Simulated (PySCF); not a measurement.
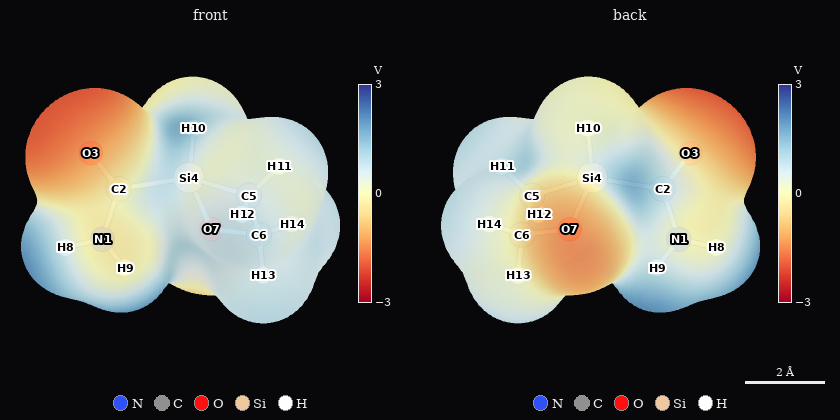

C3H7NO2Si. The electrostatic potential painted on the density surface at 0.002 e/bohr³, seen from the front and from behind; red is negative and blue positive.

Geometry: GFN2-xTB.

Computed with PySCF, PBE0/pcSseg-1, SCF density, gas phase, non-relativistic.

Input file:

```
{"job": {"kind": "nmr", "xc": "PBE0", "basis": "pcSseg-1"}, "charge": 0, "multiplicity": 1}
N      2.276152    -0.496610    -0.468933
C      1.868129     0.532599     0.303656
O      2.593953     1.467362     0.577093
Si     0.064310     0.440451     0.939880
C     -1.456628     0.719000    -0.184969
C     -1.740138    -0.752523     0.119377
O     -0.540946    -1.107529     0.815380
H      3.234044    -0.532932    -0.785145
H      1.695387    -1.308502    -0.584981
H     -0.053336     1.028098     2.270985
H     -2.224382     1.398944     0.165473
H     -1.275834     0.905225    -1.239039
H     -1.849203    -1.395659    -0.754397
H     -2.592186    -0.898396     0.783541
```

Run with:

```sh
OMP_NUM_THREADS=1 python probes_run.py task.json out
```

### Which sites attract a positive test charge, and which a negative one?

A positive charge is drawn to the negative regions and a negative charge to the positive ones. The most negative region (about −1.9 V) lies over O3, the most positive (about +2.0 V) over H8 and H9. O3 is a likely acceptor of a hydrogen bond.

Cost: the PBE0/pcSseg-1 NMR shielding run behind this (14 atoms in its input) needed 65 s of wall time on one thread of Intel Xeon at 2.5 GHz, with a peak memory of 0.75 GiB. The host was shared with other jobs, which can slow a run.
